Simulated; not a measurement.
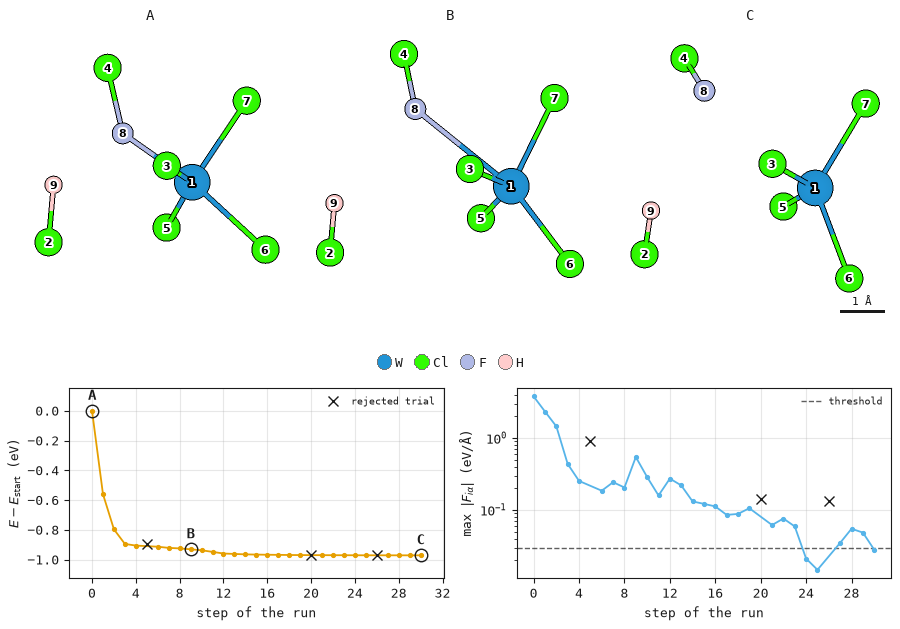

Frames of a relaxation of WHCl6F, marked on the history of the run. Style: ball-and-stick. Shown at a tilt.

The run was meant to prepare an end point of a later path (reaction) calculation, from a guessed geometry; whether the relaxed structure still is that end point isn't judged here.

Method: RHF/def2-SVP. Set-up: no spin polarisation; force threshold 0.03 eV/Å; at most 50 steps.

Q: Describe the path.

A: The energy falls by 0.971 eV in 27 accepted moves (30 points after the start). Largest force component: 3.8 eV/Å at the start, 0.028 eV/Å at the end. The line search rejected the trial steps at points 5, 20, 26 of the run, counted from 0. The forces were under the threshold at step 24 (counted from 0), but the run went on from there. The atom that moves furthest after the best rigid fit is F8 (1.08 Å). Largest moves by element: F 1.08 Å, H 1.02 Å, Cl 0.99 Å, W 0.54 Å. Near-neighbour distances that change, for instance: W1–F8 1.981 → 3.430 Å, W1–Cl4 3.443 → 4.657 Å, W1–Cl2 3.597 → 4.213 Å, Cl4–F8 1.707 → 1.619 Å. Bonds break, among them: W1–F8 (1.98 → 3.43 Å). Among the angles between lasting bonds that change: Cl6–W1–Cl7 101.3° → 129.5°, Cl3–W1–Cl5 145.5° → 135.9°, Cl5–W1–Cl7 107.8° → 99.3°. From step 0 to 9: H9 moves most (0.92 Å), energy −0.930 eV. From step 9 to 30: Cl6 moves most (0.60 Å), energy −0.041 eV.

Limits of the set-up: Hartree-Fock leaves out electron correlation.

Cost: the run behind this (9 atoms in its input) took 4.6 min (wall time) on 4 threads of Arm Neoverse N1, with a peak memory of 0.68 GiB. Launch command: `dft run input.yaml --threads 4 --pin off --max-ram 5120MiB --backend cpu --events-out ev --progress --plain --runs-dir out`. The host was shared, and the program was a development build.
